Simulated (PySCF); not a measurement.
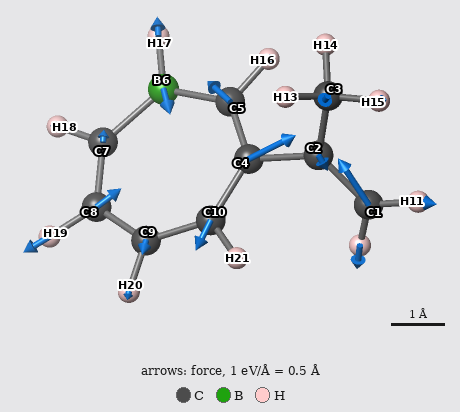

Starting geometry of C9H11B with the computed forces as blue arrows. The picture is a ball-and-stick view, seen at a tilt.

The start comes from GFN2-xTB. Its atoms were then displaced at random by about 0.01 Å.

Theory: PBE0-D3(BJ)/def2-SVP geometry optimisation, gas phase in PySCF. 

Q: Is this structure relaxed? If not, where do the atoms go?

A: It isn't relaxed: the largest force vector, on a C atom, is 2.25 eV/Å. The final displacements have little in common with the starting forces (cosine between the two patterns 0.04). An H atom moves most after the best rigid fit: 0.71 Å. By element the largest moves are H 0.71 Å, C 0.38 Å, B 0.30 Å. Among the contacts that change: C–C 1.389 → 1.433 Å, B–H 1.179 → 1.215 Å, C–H 1.065 → 1.098 Å, C–C 1.362 → 1.384 Å. Among the angles between lasting bonds that change: C–C–C 128.4° → 125.1°, H–C–H 119.7° → 116.8°, C–C–C 123.3° → 120.7°. Among other motions, torsion angles change about C–C by about 25°. Over 12 geometry steps the energy falls by 0.190 eV.

Time and hardware: the PBE0-D3(BJ)/def2-SVP geometry optimisation behind this (21 atoms in its input) took 4.4 min of wall time on one thread of Arm Neoverse V2, with a peak memory of 0.88 GiB. The host was shared with other jobs, which can slow a run.
